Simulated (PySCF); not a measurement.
## A study: C8H6, SMILES `c1ccc2c(c1)C=C2`

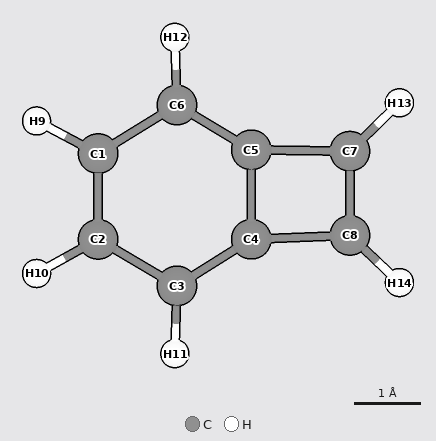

The molecule, with its atoms numbered as below. No frequency check shows the geometry to be a minimum.

Coordinates in Å:

```
C1      -1.8220    0.6835    0.0000
C2      -1.8220   -0.6835    0.0000
C3      -0.6175   -1.4413    0.0000
C4       0.5188   -0.7122    0.0000
C5       0.5188    0.7122    0.0000
C6      -0.6175    1.4413    0.0000
C7       2.0256    0.6709    0.0000
C8       2.0256   -0.6709    0.0000
H9      -2.7622    1.2156    0.0000
H10     -2.7622   -1.2156    0.0000
H11     -0.6492   -2.5205    0.0000
H12     -0.6492    2.5205    0.0000
H13      2.7819    1.4322    0.0000
H14      2.7819   -1.4322    0.0000
```

Part 1: Removing or adding an electron

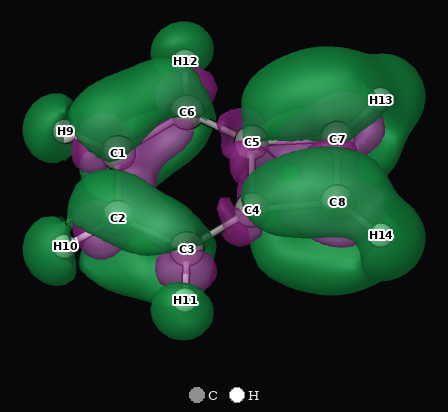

Fukui function f⁺ = ρ(N+1) − ρ(N) at fixed geometry, surfaces at ±0.01 e/Å³ (green positive, purple negative).

Level of theory: PBE0/6-31+G* (PySCF), at a geometry from GFN2-xTB. This is a single-reference result, which may miss multireference character in this system.

**On which atoms does the density change most on addition of an electron?**

f⁺ (Hirshfeld-condensed) is largest on C7 and C8 (0.15 each); the vertical electron affinity is −0.06 eV (the stability of the anion's solution wasn't checked; negative: at this level and geometry the extra electron isn't bound, and the finite basis holds it). Condensed values hint at sites of nucleophilic attack but needn't mark the atom that reacts. Orbital relaxation makes it negative in places (0.18 e in all).

Part 2: Localised orbitals

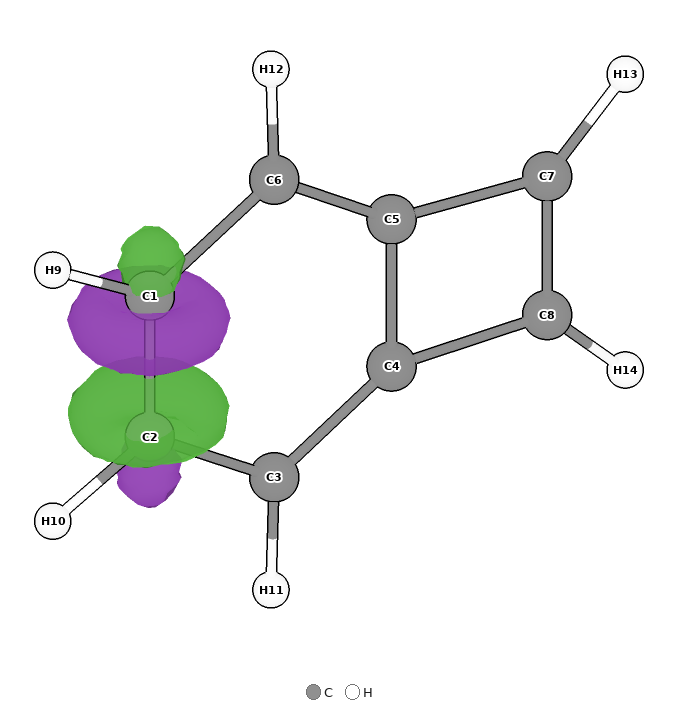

Intrinsic bond orbitals (IBO), occupied and valence-virtual; each surface holds about 70 % of the orbital's density. Energies are diagonal elements of the Fock matrix.

Computed with PySCF, CAM-B3LYP/6-311+G**, geometry: GFN2-xTB. This is a single-reference result, which may miss multireference character in this system.

**What does this orbital represent?**

σ* orbital C2–C1 (C2 50 %, C1 50 %; 17.8 eV).

**How do all the valence pairs divide up?**

19 pairs: 15 σ bonds and 4 two-centre π bonds.

Part 3: The π system

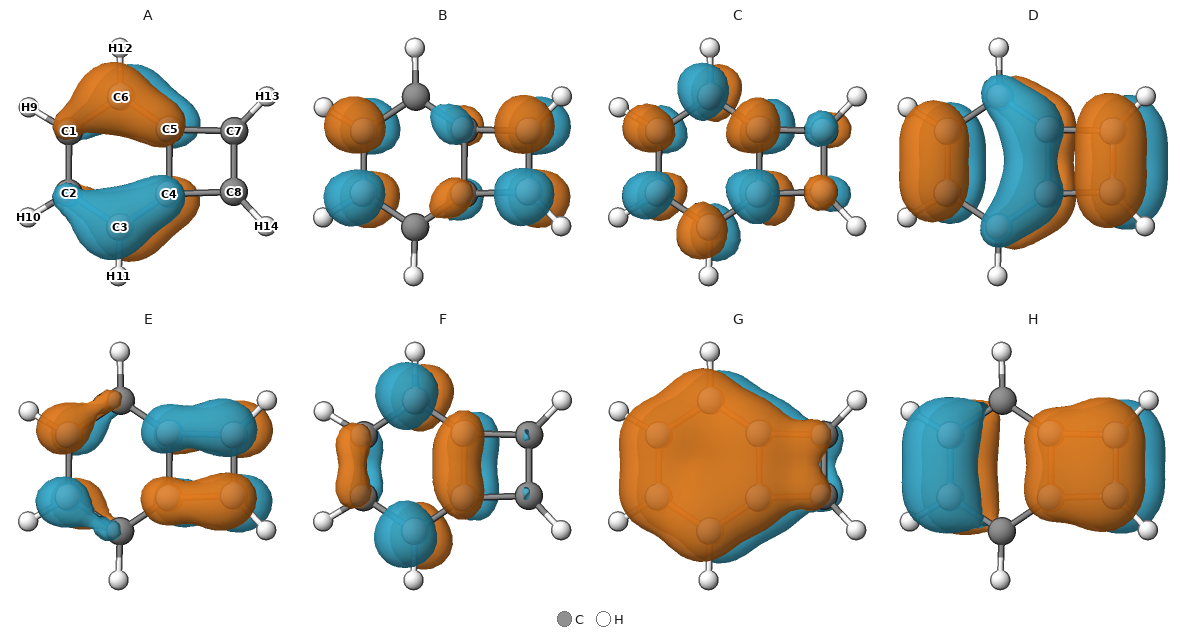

Natural orbitals of the π active space, CASSCF(8,8), singlet state, in random order.

Level of theory: 6-31G* basis (PySCF), at a geometry from GFN2-xTB.

**Which orbitals are strongly, which singly and which weakly occupied?**

Strongly: G (1.96), H (1.92), A (1.91), D (1.86). Weakly: E (0.14), F (0.09), B (0.08), C (0.04). Broadly, orbitals with more nodes between bonded atoms hold fewer electrons.

**How multiconfigurational is the state?**

The leading determinant weighs 0.83; the effective number of unpaired electrons, Σ n²(2−n)², is 0.26; the most occupied of the weakly occupied orbitals holds 0.14 e, as in an ordinary closed-shell π system. The active space lowers the energy by 2.91 eV against Hartree–Fock.

**Where does the lowest triplet lie relative to the singlet, at this geometry and within this active space?**

2.19 eV above it by strongly contracted NEVPT2 (+2.37 eV by CASSCF); a small basis tends to put such gaps a few tenths of an eV too high. This is a vertical energy for π states alone; a state that uses lone pairs or σ orbitals may lie lower.

Timing: 3 timed runs behind this (inputs of 14 atoms) took 38 s to 1.7 min of wall time each, on one thread of Intel Xeon Platinum 8259CL (Skylake/Cascade Lake). The hosts were shared with other jobs.
